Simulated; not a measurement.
# SiO₂ glass: distribution of bond angles

A SiO₂ glass at 2.20 g/cm³. The cell comes from a melt at 5000 K, run with the pair potential of Pedone and co-workers (2006) and cooled to 300 K at 50 K/ps, and the energy was minimised. The density was set from the start.

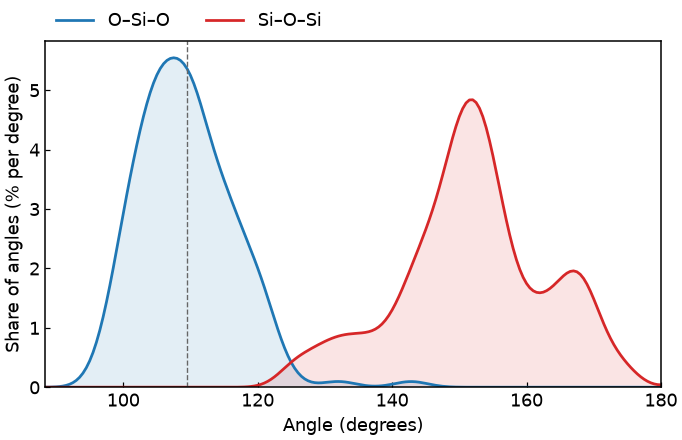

The O–Si–O angles average 109.4° with a standard deviation of 7.0°; every Si atom has four neighbours, and a regular tetrahedron has 109.5° (dashed). The Si–O–Si angles average 151.9° with a standard deviation of 10.8°. The order is thus within the units; the joints between them vary far more. The curves are smoothed by 2.5°.

Values given without a source come from calculations.

Run time: 11 s on 4 threads of Arm Neoverse V1, shared host (SCF, PBE, SiO2, 84 atoms, k-mesh 1×1×1, cutoff 420 eV).
